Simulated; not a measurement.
# B2PLYP/6-31G(d) (spherical functions) run of C6H10 (SMILES C#CC(C)(C)C)

What is the electronic atomisation energy of C6H10 at B2PLYP/6-31G* (spherical functions)? 

Program for the calculation: unnamed code.

25 further runs of the same task are left out: 2 that didn't finish, 23 set aside as unsound or not needed. Runs told in other sessions of the task aren't counted.

**1. The molecule**

The species is C6H10 (16 atoms), meant as a singlet with charge 0. SMILES: `C#CC(C)(C)C`. Geometry: relaxed at PBE0-D4/def2-TZVP.

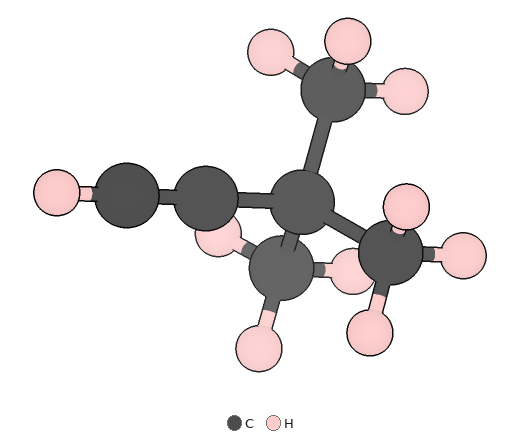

Viewed from a chosen angle; carbon dark grey, hydrogen pink.

**2. A single-point energy at B2PLYP/6-31G(d) (spherical functions)**

The input, job.yaml:

```yaml
crystal:
  periodic: [false, false, false]
  atoms:
    - {symbol: C, position_ang: [0.396240, 1.604510, -2.037340]}
    - {symbol: C, position_ang: [0.214510, 0.869470, -1.104970]}
    - {symbol: C, position_ang: [-0.006300, -0.025180, 0.031540]}
    - {symbol: C, position_ang: [0.665170, 0.566760, 1.274710]}
    - {symbol: C, position_ang: [0.600540, -1.396310, -0.282170]}
    - {symbol: C, position_ang: [-1.512090, -0.168100, 0.274130]}
    - {symbol: H, position_ang: [0.557260, 2.255720, -2.863270]}
    - {symbol: H, position_ang: [0.506810, -0.093780, 2.131360]}
    - {symbol: H, position_ang: [0.248720, 1.547370, 1.512350]}
    - {symbol: H, position_ang: [1.739640, 0.680710, 1.119720]}
    - {symbol: H, position_ang: [0.137440, -1.833360, -1.168750]}
    - {symbol: H, position_ang: [0.441530, -2.073540, 0.561230]}
    - {symbol: H, position_ang: [1.673960, -1.314840, -0.462780]}
    - {symbol: H, position_ang: [-2.009940, -0.584870, -0.603340]}
    - {symbol: H, position_ang: [-1.689060, -0.834960, 1.122200]}
    - {symbol: H, position_ang: [-1.964410, 0.800390, 0.495360]}
basis:
  gaussian:
    orbitals: 6-31G_st_-spherical.json
total_charge: 0
hamiltonian:
  xc: {name: B2PLYP}
correlation:
  frozen_orbitals: {C: 1, H: 0}
accuracy: high
output: {orbitals: {seedname: orbitals}}
```

The basis set 6-31G* is read from a file made from the Basis Set Exchange's data (not shown).

Command:

```bash
dft run job.yaml --threads 1 --pin off --max-ram 3480MiB --events-out events.jsonl --progress --plain --runs-dir runs
```

Output:

```text
Warning: RAYON_NUM_THREADS=1 ignored (pool sized by the plan → 1); use --threads N
Functional definition: B2PLYP
  name "B2PLYP"
  parameter a = 0.53
  parameter c = 0.27
  exchange = (1 - a)*b88_x + a*exact_x
  correlation = (1 - c)*lyp_c + c*(mp2_os + mp2_ss)
2637 factors; integrals over basis functions are off by at most 3.3e-9 eV
mean field evaluation 1: about -6363.6573 eV, gradient 4.3e1 eV
mean field evaluation 2: about -6363.6523 eV, gradient 4.3e1 eV
mean field evaluation 4: about -6368.3527 eV, gradient 4.9e0 eV
mean field evaluation 8: about -6368.4099 eV, gradient 5.0e-2 eV
mean field evaluation 16: about -6368.4099 eV, gradient 1.4e-6 eV
mean field -6368.40987776 eV, -234.0347463444 hartree, gradient 6.3e-8 eV, S^2 0.000000; 0 other end points of the search recorded, 0 dependent functions left out
6 core orbitals not correlated: weight in the atoms' cores, before any rotation towards them, 1.000 or more for the frozen orbitals, at most 0.000 for the correlated occupied ones
reference -6368.40990333 eV, -234.0347472841 hartree; 17, 17 occupied and 81, 81 virtual orbitals, 2637 factors
second order -25.82957898 eV of doubles, -0.00000000 eV of singles
Total energy: -6375.38388965 eV, -234.2910365544 hartree
```

Run time: 9.6 s. Hardware: 1 thread of Intel Xeon 6975P-C (Granite Rapids), shared host; peak memory 0.44 GiB.

**3. The C atom**

The input, in.yaml:

```yaml
crystal:
  periodic: [false, false, false]
  atoms:
    - {symbol: C, position_ang: [0.000000, 0.000000, 0.000000]}
basis:
  gaussian: {orbitals: 6-31G_st_-spherical.json}
magnetization: {spin_polarized: true, initial_magnetization: 2}
hamiltonian: {xc: {name: B2PLYP}}
correlation: {frozen_orbitals: {C: 1}}
accuracy: high
```

The basis set 6-31G* is read from a file made from the Basis Set Exchange's data (not shown).

Run the same way, it converges to -37.80871 Eh (log not shown).

**4. The H atom at the same level**

The input, molecule.yaml:

```yaml
basis:
  gaussian:
    orbitals: "6-31G*"
crystal:
  periodic: [false, false, false]
  atoms:
    - {symbol: H, position_ang: [0.000000, 0.000000, 0.000000]}
correlation:
  frozen_orbitals: {H: 0}
hamiltonian:
  xc: {name: B2PLYP}
accuracy: high
magnetization:
  spin_polarized: true
  initial_magnetization: 1
```

Run the same way, it converges to -0.49692 Eh (log not shown).

**5. Results**

Level: B2PLYP/6-31G* (spherical functions), 6 core orbitals frozen.

| quantity | value |
| --- | --- |
| molecule: total energy | -234.29104 Eh |
| molecule: HOMO energy (SCF part's orbitals) | -8.32 eV |
| molecule: LUMO energy (SCF part's orbitals) | 3.60 eV |
| molecule: HOMO–LUMO gap (SCF part's orbitals) | 11.93 eV |
| C atom: total energy | -37.80871 Eh |
| C atom: ⟨S²⟩ | 2.003 |
| H atom: total energy | -0.49692 Eh |
| H atom: ⟨S²⟩ | 0.750 |
| electronic atomisation energy | 67.201 eV |

Taking the molecule apart into free atoms costs 67.20 eV (6484 kJ/mol), before zero-point energy and without spin-orbit coupling.
